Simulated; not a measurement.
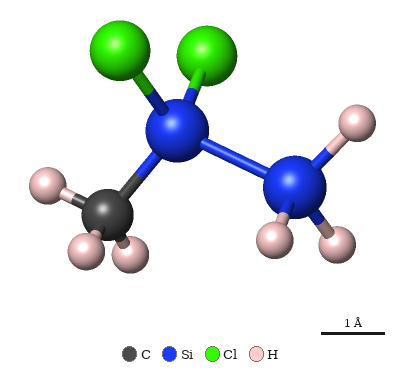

This is the input geometry for a relaxation of CH₆Cl₂Si₂ (coarse preliminary run). A ball-and-stick model, seen at a tilt.

The start comes from a force field.

These are results of RKS PBE-D4/def2-SVP, not measurements.

The input:
```yaml
crystal:
  periodic: [false, false, false]
  atoms:
    - {symbol: C, position_ang: [-1.603900, 0.169700, 0.328400]}
    - {symbol: Si, position_ang: [-0.090700, 0.489400, -0.618100]}
    - {symbol: Si, position_ang: [1.593900, -0.716600, 0.300200]}
    - {symbol: Cl, position_ang: [-0.304600, 0.004700, -2.588700]}
    - {symbol: Cl, position_ang: [0.337400, 2.491600, -0.661300]}
    - {symbol: H, position_ang: [-1.943700, -0.824900, 0.306300]}
    - {symbol: H, position_ang: [-1.528500, 0.523200, 1.367100]}
    - {symbol: H, position_ang: [-2.441800, 0.802900, -0.122300]}
    - {symbol: H, position_ang: [1.838500, -0.307300, 1.776900]}
    - {symbol: H, position_ang: [2.911300, -0.517600, -0.391200]}
    - {symbol: H, position_ang: [1.297500, -2.172100, 0.323400]}
basis:
  gaussian: {orbitals: def2-SVP}
hamiltonian: {xc: pbe, dispersion: d4}
relax: {f_tol: 0.03, max_steps: 200}
```

What does the optimiser find from here?

The energy falls by 6.80 kcal/mol in 5 geometry steps. Largest force component: 2.7 eV/Å at the start, 0.018 eV/Å at the end. The largest moves after the best rigid fit, 0.16 Å, are those of C1 and Cl5. Largest moves by element: Cl 0.16 Å, C 0.16 Å, H 0.14 Å, Si 0.13 Å. Near-neighbour distances that change, for instance: Si2–Si3 2.266 → 2.348 Å, C1–Si2 1.813 → 1.873 Å, C1–H6 1.051 → 1.109 Å, Si2–Cl4 2.041 → 2.091 Å. Bond angles that change, for instance: C1–Si2–Si3 108.4° → 116.2°, Cl4–Si2–Cl5 103.5° → 108.5°, Si2–C1–H6 115.2° → 110.2°. The run took of the order of 30 core-seconds on a shared host.

Final geometry:

```xyz
11

C    -1.7407    0.2474    0.3088
Si   -0.0960    0.4605   -0.5626
Si    1.7130   -0.7396    0.3314
Cl   -0.3129   -0.1342   -2.5556
Cl    0.4237    2.4858   -0.5272
H    -2.0517   -0.8165    0.2850
H    -1.6596    0.5745    1.3651
H    -2.5190    0.8566   -0.1932
H     1.9512   -0.3200    1.7576
H     2.9411   -0.4564   -0.4867
H     1.4162   -2.2152    0.2981
```

The end point in the same view:

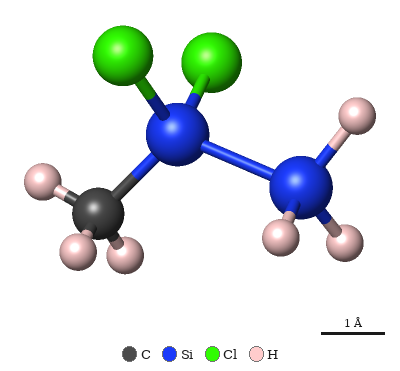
